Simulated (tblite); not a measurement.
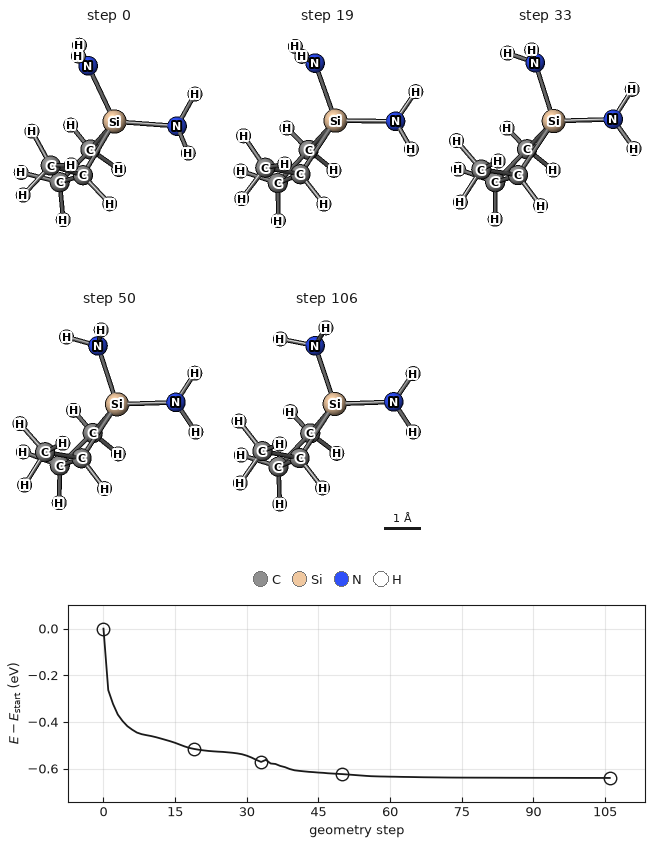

Frames of a relaxation of C₄H₁₂N₂Si, marked on the history of the run. The picture is a ball-and-stick view, seen from a free direction.

The calculation used GFN2-xTB geometry optimisation, gas phase (tblite). 

Describe the path.

Answer. The energy falls by 0.640 eV in 106 geometry steps. An H atom moves most after the best rigid fit: 0.90 Å. By element the largest moves are H 0.90 Å, N 0.39 Å, C 0.19 Å, Si 0.06 Å. Among the contacts that change: C–Si 1.853 → 1.921 Å, C–Si 1.869 → 1.913 Å, C–C 1.504 → 1.545 Å, C–H 1.126 → 1.090 Å. Bond angles that change, for instance: N–Si–N 118.1° → 103.9°, C–Si–N 114.3° → 126.5°, H–N–H 120.3° → 110.1°. Cost: 2.3 s on 1 thread of Intel(R) Xeon(R) Processor @ 2.50GHz (shared host). From step 0 to 19: an N atom moves most (0.26 Å), energy −0.516 eV. From step 19 to 33: an H atom moves most (0.38 Å), energy −0.056 eV. From step 33 to 50: an H atom moves most (0.20 Å), energy −0.052 eV. From step 50 to 106: an H atom moves most (0.28 Å), energy −0.016 eV.

```json
{"step": "0", "E − E(0), eV": "0.0000"}
{"step": "1", "E − E(0), eV": "-0.2634"}
{"step": "2", "E − E(0), eV": "-0.3228"}
{"step": "3", "E − E(0), eV": "-0.3682"}
{"step": "4", "E − E(0), eV": "-0.3960"}
{"step": "5", "E − E(0), eV": "-0.4179"}
{"step": "6", "E − E(0), eV": "-0.4329"}
{"step": "7", "E − E(0), eV": "-0.4454"}
{"step": "8", "E − E(0), eV": "-0.4523"}
{"step": "9", "E − E(0), eV": "-0.4566"}
{"step": "10", "E − E(0), eV": "-0.4604"}
{"step": "15", "E − E(0), eV": "-0.4894"}
{"step": "20", "E − E(0), eV": "-0.5192"}
{"step": "25", "E − E(0), eV": "-0.5282"}
{"step": "30", "E − E(0), eV": "-0.5444"}
{"step": "35", "E − E(0), eV": "-0.5779"}
{"step": "40", "E − E(0), eV": "-0.6071"}
{"step": "45", "E − E(0), eV": "-0.6169"}
{"step": "50", "E − E(0), eV": "-0.6234"}
{"step": "55", "E − E(0), eV": "-0.6311"}
{"step": "61", "E − E(0), eV": "-0.6347"}
{"step": "66", "E − E(0), eV": "-0.6366"}
{"step": "71", "E − E(0), eV": "-0.6378"}
{"step": "76", "E − E(0), eV": "-0.6385"}
{"step": "81", "E − E(0), eV": "-0.6388"}
{"step": "86", "E − E(0), eV": "-0.6391"}
{"step": "91", "E − E(0), eV": "-0.6394"}
{"step": "96", "E − E(0), eV": "-0.6395"}
{"step": "101", "E − E(0), eV": "-0.6398"}
{"step": "106", "E − E(0), eV": "-0.6399"}
```
